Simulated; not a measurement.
**How methods differ on GeH2S (SMILES [SH][GeH])**

The species is GeH2S (4 atoms), meant as a singlet with charge 0. SMILES: `[SH][GeH]`. The coordinates come from a PBE0-D4/def2-TZVP relaxation.

```xyz
4

S    -0.4433   -1.2018    0.2717
Ge   -0.8417    0.7379   -0.7436
H     0.7792   -0.9621    0.7712
H     0.5612    1.3659   -0.3194
```

Quantity: the energy change with the S1–H3 bond stretched from 1.342 to 2.684 Å, in eV. The values are calculated.

```json
{"level": "HF/STO-3G (restricted)", "kind": "Hartree–Fock", "program": "unnamed code", "value (eV)": "7.58", "less FCI/STO-3G": "+4.02", "CPU time (all runs)": "0.45 s"}
{"level": "revPBE/STO-3G (restricted)", "kind": "GGA", "program": "unnamed code", "value (eV)": "4.24", "less FCI/STO-3G": "+0.68", "CPU time (all runs)": "5.7 s"}
{"level": "r2SCAN/STO-3G (restricted)", "kind": "meta-GGA", "program": "unnamed code", "value (eV)": "4.81", "less FCI/STO-3G": "+1.25", "CPU time (all runs)": "11 s"}
{"level": "r2SCAN0/STO-3G (restricted)", "kind": "hybrid meta-GGA", "program": "unnamed code", "value (eV)": "5.75", "less FCI/STO-3G": "+2.19", "CPU time (all runs)": "8.1 s"}
{"level": "wB97M-V/STO-3G (restricted)", "kind": "range-separated hybrid", "program": "unnamed code", "value (eV)": "6.00", "less FCI/STO-3G": "+2.44", "CPU time (all runs)": "48 s"}
{"level": "RPA@PBE/STO-3G (restricted)", "kind": "RPA", "program": "unnamed code", "value (eV)": "4.30", "less FCI/STO-3G": "+0.74", "CPU time (all runs)": "10 s"}
{"level": "BCCD(T)/STO-3G (restricted)", "kind": "coupled cluster or CI", "program": "unnamed code", "value (eV)": "3.61", "less FCI/STO-3G": "+0.05", "CPU time (all runs)": "1.1 s"}
{"level": "CCSDT/STO-3G (restricted)", "kind": "coupled cluster or CI", "program": "unnamed code", "value (eV)": "3.58", "less FCI/STO-3G": "+0.02", "CPU time (all runs)": "1.7 s"}
{"level": "FCI/STO-3G", "kind": "exact in the basis", "program": "unnamed code", "value (eV)": "3.56", "less FCI/STO-3G": "0.00", "CPU time (all runs)": "18 s"}
```

FCI/STO-3G is exact within its basis and frozen core, so for wave-function methods in that basis the difference is their error; functionals converge differently with the basis, so for them it is only a difference. Spin-restricted single references rise too steeply as a bond breaks, Hartree–Fock most of all. Perturbation and coupled-cluster corrections on them can overshoot downwards. All-electron rows without a relativistic Hamiltonian named are non-relativistic. The first shape isn't each level's own minimum. The values span 3.56 to 7.58 eV. All rows use very small basis sets, so even the best lies far from the true value. In the correlated wave-function rows the outer d shell of Ge is correlated, in sets not made for it. Times are those of the runs behind each value, whatever else they computed, on shared processors: orders of magnitude only.

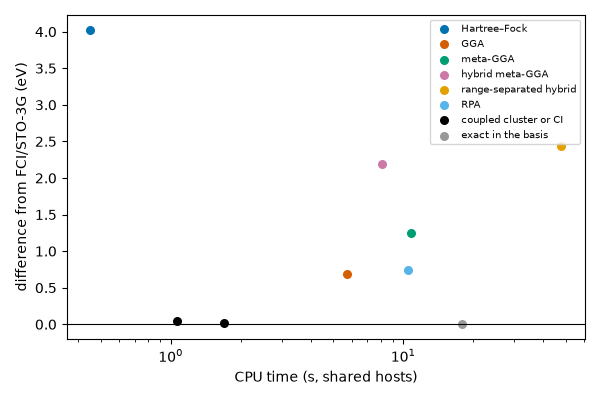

Difference from FCI/STO-3G against processor time, one point a level.

Hardware used for the timed runs behind this: one thread of Arm Neoverse V1. The hosts were shared, and the program was a development build.
